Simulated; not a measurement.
# Where Cl sits on Fe(110)

Cl atoms on one face of a Fe(110) slab of four planes, one for every four atoms of the outermost plane. The atoms were relaxed with PBEsol. Deeper planes are drawn paler.

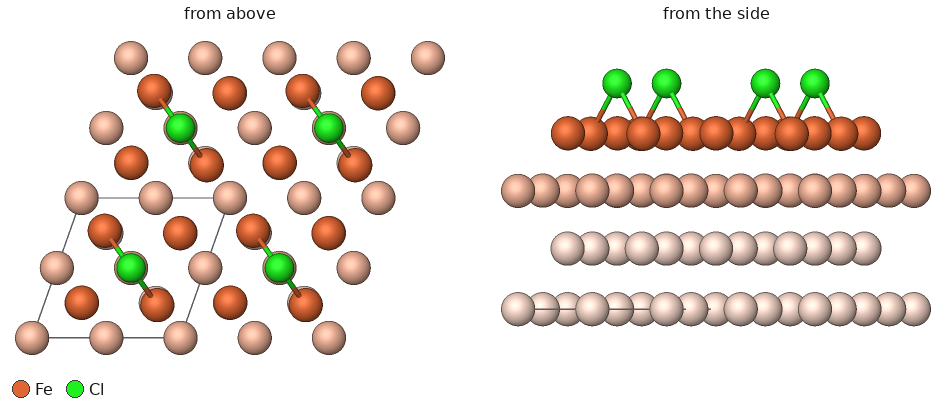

Each Cl sits on a bridge between two atoms, 1.68 Å above the outermost plane of Fe, with Cl–Fe distances of 2.27 Å. Whether another site would be lower in energy isn't told by this run.

Run time: 16 min on 4 threads of Arm Neoverse V1, shared host (relaxation of atoms and DOS, PBEsol, spin-polarised, Fe16Cl, 17 atoms, k-mesh 7×7×1, cutoff 420 eV).
